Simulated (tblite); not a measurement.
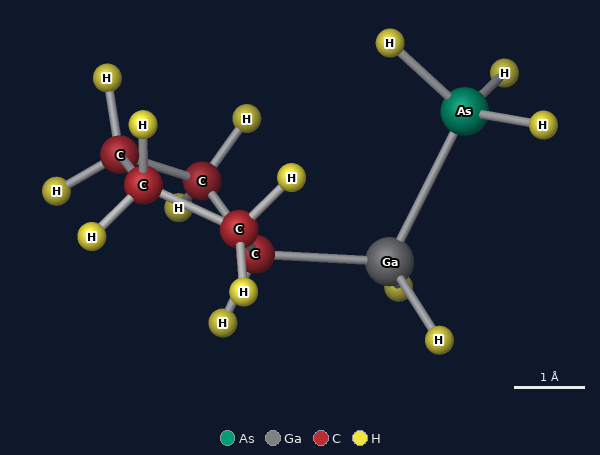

**Figure 1.** The input geometry (ball-and-stick view, seen at a tilt). Sticks mark near contacts.

Geometry relaxation, with input and output: C5H14AsGa

System: C5H14AsGa, SMILES [AsH3+][GaH2-][CH]1CCCC1.
Method: GFN2-xTB geometry optimisation, gas phase (tblite 0.8.0).

It belongs to a series of runs on one base structure; here: H on Ga replaced by cPent.

**What the program printed**
```
step      E/eV     max force
  0    -580.43532    1.669
  1    -580.62982    1.451
  2    -580.94174    1.345
  3    -581.17713    1.408
  4    -581.36788    0.936
  5    -581.45238    0.701
  6    -581.49304    0.450
  7    -581.52582    0.441
  8    -581.55336    0.461
  9    -581.57920    0.421
 10    -581.60381    0.412
 11    -581.62429    0.395
 12    -581.63836    0.250
 13    -581.64686    0.263
 14    -581.65337    0.244
 15    -581.65954    0.193
 16    -581.66528    0.187
 17    -581.67046    0.217
 18    -581.67426    0.143
 19    -581.67647    0.096
 20    -581.67799    0.090
 21    -581.67961    0.160
 22    -581.68126    0.166
 23    -581.68260    0.098
 24    -581.68362    0.074
 25    -581.68467    0.087
 26    -581.68586    0.137
 27    -581.68690    0.116
 28    -581.68757    0.057
 29    -581.68801    0.056
 30    -581.68844    0.060
 31    -581.68888    0.066
 32    -581.68929    0.045
 33    -581.68969    0.061
 34    -581.69018    0.067
 35    -581.69075    0.078
 36    -581.69132    0.059
 37    -581.69178    0.059
 38    -581.69212    0.047
 39    -581.69239    0.050
 40    -581.69261    0.038
 41    -581.69280    0.046
 42    -581.69300    0.058
 43    -581.69324    0.053
 44    -581.69346    0.044
 45    -581.69361    0.030
 46    -581.69372    0.034
 47    -581.69385    0.042
 48    -581.69401    0.050
 49    -581.69414    0.033
 50    -581.69422    0.017
 51    -581.69425    0.014
 52    -581.69428    0.016
 53    -581.69432    0.014
 54    -581.69436    0.015
 55    -581.69439    0.016
 56    -581.69443    0.016
 57    -581.69446    0.012
 58    -581.69448    0.011
 59    -581.69450    0.011
 60    -581.69453    0.014
 61    -581.69456    0.017
 62    -581.69460    0.016
 63    -581.69465    0.016
 64    -581.69469    0.015
 65    -581.69472    0.016
 66    -581.69474    0.009
```

**Trajectory as extended XYZ (Å, eV, eV/Å), 5 of the 67 frames kept, from step=0 to step=66**
```
21
Properties=species:S:1:pos:R:3:forces:R:3 step=0 energy=-580.43532
As    2.9949    0.5368    0.1310   -0.5880  -0.4040  -0.5390
Ga    1.4924   -0.7346   -1.3463   -0.5200  -1.0950  -1.1470
C    -0.3947   -0.5628   -0.6913   -0.0860  -0.1280  -0.9650
C    -0.6029   -1.0537    0.7168    0.1010  -0.8820   0.8610
C    -1.8196   -0.3147    1.2637   -0.5140   0.0050   0.5800
C    -2.0065    0.9179    0.3666   -0.4660   0.7210   0.3660
C    -0.8898    0.8828   -0.6764   -0.0420   0.3620  -0.1210
H     3.7244    1.6348   -0.7124   -0.1080  -0.4800   1.2830
H     2.1309    1.2131    1.2498    1.2580  -0.1100  -0.4110
H     4.0211   -0.4385    0.7769   -0.3270   1.2800   0.0120
H     1.9192   -2.2934   -1.3120    0.2360   0.5330   0.0550
H     1.6033   -0.1732   -2.8367    0.3210   0.0020   0.3550
H    -1.0551   -1.1486   -1.3716    0.0100   0.2440   0.3180
H    -0.7569   -2.1621    0.7419    0.2940   0.7600   0.0770
H     0.2796   -0.8012    1.3526   -0.1350  -0.1680  -0.1890
H    -1.6670   -0.0181    2.3298   -0.2380  -0.2960  -0.7100
H    -2.7181   -0.9593    1.1950    0.4380   0.3160   0.1890
H    -2.9939    0.8727   -0.1341    0.4800   0.1600   0.3190
H    -1.9430    1.8561    0.9749   -0.2670  -0.6360  -0.5250
H    -0.0641    1.5616   -0.3502   -0.2250  -0.1490  -0.2210
H    -1.2630    1.2013   -1.6684    0.3760  -0.0340   0.4150
21
Properties=species:S:1:pos:R:3:forces:R:3 step=16 energy=-581.66528
As    2.8735    0.4740    0.0637   -0.0130   0.0550   0.0430
Ga    1.2718   -0.9971   -1.6533    0.0080   0.0180   0.0700
C    -0.5209   -0.6212   -0.7557   -0.1540   0.0830   0.0670
C    -0.5987   -1.0546    0.7139   -0.0940  -0.0060   0.1390
C    -1.8265   -0.3144    1.2703   -0.0400   0.0630   0.0030
C    -2.0127    0.9293    0.3763   -0.0200  -0.0180   0.0190
C    -0.8874    0.8677   -0.6707   -0.0840   0.1240   0.0500
H     3.7532    1.5947   -0.3863   -0.0500  -0.0430   0.0360
H     2.4456    1.2683    1.2584    0.0560   0.0100   0.0060
H     3.9996   -0.1216    0.8405   -0.0430   0.0280  -0.0050
H     2.1018   -2.3138   -1.3818   -0.0470   0.0070  -0.0350
H     1.7855   -0.1951   -2.9095   -0.0320  -0.0280  -0.0210
H    -1.3671   -1.1080   -1.2601    0.0030  -0.1000  -0.1170
H    -0.7081   -2.1336    0.8188    0.0660  -0.0830   0.0000
H     0.3034   -0.7483    1.2660    0.0520   0.0560  -0.0660
H    -1.6971   -0.0368    2.3184    0.0520  -0.0420  -0.0680
H    -2.7121   -0.9525    1.2103    0.0910   0.0170  -0.0160
H    -2.9863    0.8896   -0.1180    0.0660   0.0010  -0.0010
H    -1.9817    1.8540    0.9584    0.0580  -0.0850  -0.0770
H    -0.0301    1.4680   -0.3292    0.0850  -0.0670   0.0280
H    -1.2147    1.2685   -1.6308    0.0410   0.0100  -0.0540
21
Properties=species:S:1:pos:R:3:forces:R:3 step=33 energy=-581.68969
As    2.8143    0.5084    0.1224   -0.0200   0.0020   0.0040
Ga    1.2439   -1.0053   -1.6549    0.0530   0.0240  -0.0180
C    -0.5528   -0.6390   -0.7767   -0.0200  -0.0070   0.0050
C    -0.5960   -1.0541    0.6992    0.0070   0.0020   0.0080
C    -1.8150   -0.3144    1.2659    0.0130   0.0080  -0.0040
C    -2.0016    0.9271    0.3709    0.0250   0.0020   0.0040
C    -0.8807    0.8558   -0.6749   -0.0010   0.0060  -0.0030
H     3.7106    1.5894   -0.3775   -0.0250  -0.0160  -0.0010
H     2.4925    1.3293    1.3342    0.0100   0.0020   0.0020
H     3.9562   -0.1198    0.8451   -0.0250  -0.0010  -0.0090
H     2.0615   -2.3298   -1.3950    0.0060   0.0120  -0.0110
H     1.7458   -0.2091   -2.9251    0.0020  -0.0260   0.0270
H    -1.3940   -1.1311   -1.2851   -0.0450  -0.0130  -0.0160
H    -0.6614   -2.1339    0.8371   -0.0090  -0.0280  -0.0120
H     0.3188   -0.6995    1.2020    0.0220  -0.0020   0.0320
H    -1.6633   -0.0414    2.3098   -0.0100   0.0010   0.0060
H    -2.6976   -0.9529    1.2127    0.0130  -0.0040   0.0020
H    -2.9755    0.8955   -0.1204    0.0320   0.0020   0.0020
H    -1.9478    1.8507    0.9459   -0.0160   0.0130   0.0070
H     0.0065    1.3975   -0.3059   -0.0050   0.0240  -0.0020
H    -1.1734    1.2935   -1.6303   -0.0050  -0.0020  -0.0210
21
Properties=species:S:1:pos:R:3:forces:R:3 step=50 energy=-581.69422
As    2.7429    0.5179    0.1506    0.0070  -0.0030  -0.0060
Ga    1.2565   -1.0007   -1.6519    0.0020   0.0170  -0.0020
C    -0.5483   -0.6407   -0.7792    0.0020   0.0000  -0.0070
C    -0.5879   -1.0580    0.6971   -0.0080  -0.0040  -0.0030
C    -1.7993   -0.3102    1.2691   -0.0040   0.0090  -0.0020
C    -1.9853    0.9319    0.3748   -0.0010   0.0010  -0.0090
C    -0.8743    0.8558   -0.6804    0.0020   0.0000  -0.0050
H     3.6465    1.5626   -0.4033   -0.0010  -0.0030   0.0030
H     2.5055    1.3568    1.3696    0.0010   0.0030   0.0040
H     3.8928   -0.1473    0.8214   -0.0020   0.0040  -0.0010
H     2.0837   -2.3190   -1.3967    0.0040  -0.0030   0.0060
H     1.7695   -0.2096   -2.9182   -0.0020   0.0000   0.0110
H    -1.3913   -1.1320   -1.2875   -0.0060   0.0030   0.0100
H    -0.6665   -2.1384    0.8282    0.0030  -0.0070  -0.0030
H     0.3321   -0.7168    1.2032   -0.0080  -0.0030  -0.0050
H    -1.6464   -0.0388    2.3133    0.0060   0.0010  -0.0020
H    -2.6846   -0.9449    1.2164    0.0060  -0.0010   0.0090
H    -2.9599    0.8991   -0.1134   -0.0050   0.0070   0.0030
H    -1.9319    1.8578    0.9474    0.0090  -0.0120   0.0010
H     0.0143    1.4053   -0.3242    0.0000  -0.0020   0.0020
H    -1.1771    1.2862   -1.6364   -0.0040  -0.0060  -0.0040
21
Properties=species:S:1:pos:R:3:forces:R:3 step=66 energy=-581.69474
As    2.7377    0.5203    0.1552    0.0050   0.0000  -0.0010
Ga    1.2572   -0.9962   -1.6470    0.0010   0.0010   0.0050
C    -0.5552   -0.6459   -0.7851    0.0050   0.0010  -0.0080
C    -0.5928   -1.0640    0.6908    0.0010  -0.0030   0.0010
C    -1.7959   -0.3086    1.2701   -0.0050   0.0030   0.0000
C    -1.9821    0.9332    0.3754    0.0000   0.0020   0.0000
C    -0.8786    0.8510   -0.6874   -0.0010   0.0000  -0.0020
H     3.6423    1.5601   -0.4060   -0.0010  -0.0020   0.0040
H     2.5107    1.3618    1.3746    0.0020   0.0030   0.0030
H     3.8885   -0.1494    0.8194   -0.0020   0.0030   0.0000
H     2.0926   -2.3083   -1.3813   -0.0020  -0.0020  -0.0030
H     1.7781   -0.1966   -2.9033   -0.0010  -0.0010  -0.0040
H    -1.3987   -1.1368   -1.2923    0.0000   0.0020   0.0020
H    -0.6757   -2.1444    0.8193   -0.0060  -0.0030   0.0050
H     0.3311   -0.7292    1.1933    0.0040  -0.0010   0.0040
H    -1.6324   -0.0347    2.3121    0.0060  -0.0030  -0.0020
H    -2.6846   -0.9391    1.2284   -0.0030  -0.0010  -0.0020
H    -2.9613    0.9087   -0.1040    0.0030  -0.0040   0.0010
H    -1.9170    1.8575    0.9490    0.0050  -0.0010  -0.0040
H     0.0134    1.3999   -0.3381   -0.0050   0.0010  -0.0030
H    -1.1863    1.2776   -1.6436   -0.0050   0.0030   0.0030
```

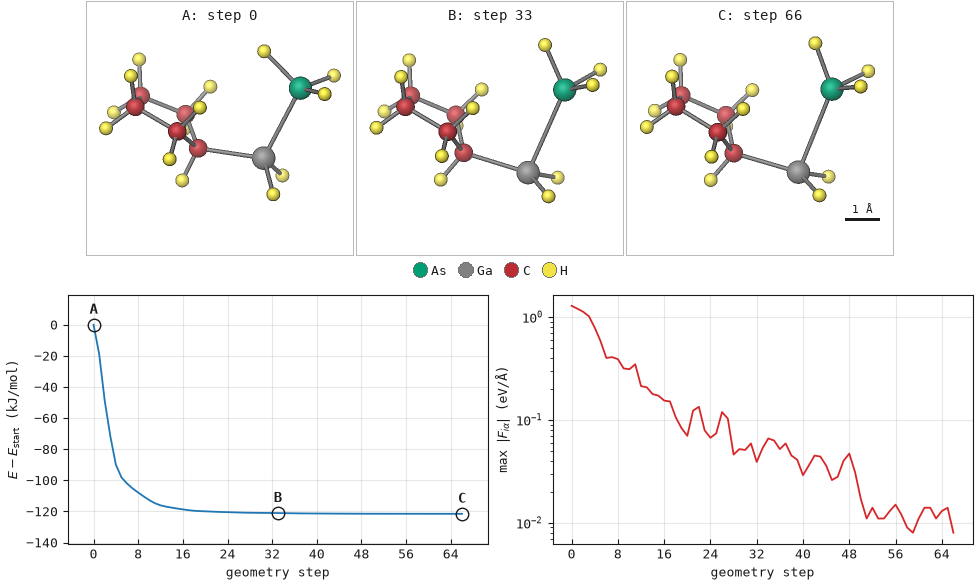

**Figure 2.** Frames of the relaxation (ball-and-stick view, seen at a tilt) above the curves, on which the letters mark them (steps are counted from 0).

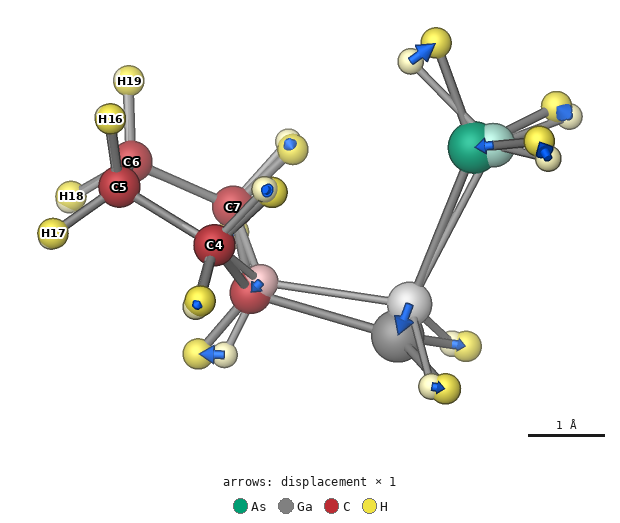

**Figure 3.** Start (faint) and end (solid) with the displacements as blue arrows, at true length (ball-and-stick view, seen at a tilt). The two geometries are laid on each other by the best rigid fit. Ga2 moves most after the best rigid fit: 0.46 Å. Largest moves by element: Ga 0.46 Å, H 0.43 Å, As 0.26 Å, C 0.20 Å. Among the contacts that change: As1–Ga2 2.461 → 2.782 Å, As1–H9 1.567 → 1.499 Å, As1–H10 1.556 → 1.488 Å, Ga2–H11 1.617 → 1.578 Å. Among the angles that change: Ga2–As1–H9 108.4° → 138.8°, H8–As1–H10 110.9° → 90.7°, H8–As1–H9 109.8° → 90.4°. After 66 geometry steps the energy has fallen by 121.5 kJ/mol. The largest force component goes from 1.3 to 0.008 eV/Å. (Atoms are counted from 1 in the order of the input.)

The run was set up as follows.

**Input**
```
{"job": {"kind": "relax", "xc": "GFN2-xTB", "basis": "xTB"}, "charge": 0, "multiplicity": 1}
As     2.994900     0.536800     0.131000
Ga     1.492400    -0.734600    -1.346300
C     -0.394700    -0.562800    -0.691300
C     -0.602900    -1.053700     0.716800
C     -1.819600    -0.314700     1.263700
C     -2.006500     0.917900     0.366600
C     -0.889800     0.882800    -0.676400
H      3.724400     1.634800    -0.712400
H      2.130900     1.213100     1.249800
H      4.021100    -0.438500     0.776900
H      1.919200    -2.293400    -1.312000
H      1.603300    -0.173200    -2.836700
H     -1.055100    -1.148600    -1.371600
H     -0.756900    -2.162100     0.741900
H      0.279600    -0.801200     1.352600
H     -1.667000    -0.018100     2.329800
H     -2.718100    -0.959300     1.195000
H     -2.993900     0.872700    -0.134100
H     -1.943000     1.856100     0.974900
H     -0.064100     1.561600    -0.350200
H     -1.263000     1.201300    -1.668400
```

The first line tells a small driver script what to run in tblite; the rest is the geometry in Å.

Command:
```bash
OMP_NUM_THREADS=1 python <driver script> task.json out
```

**Key numbers**

```tsv
quantity	value
outcome	converged
total energy	−581.6947 eV
hardware	1 CPU thread, shared host
wall time	1.9 s
peak memory	0.18 GiB
```

Hardware used: one thread of Intel Xeon at 2.5 GHz. The machine was shared with other jobs.
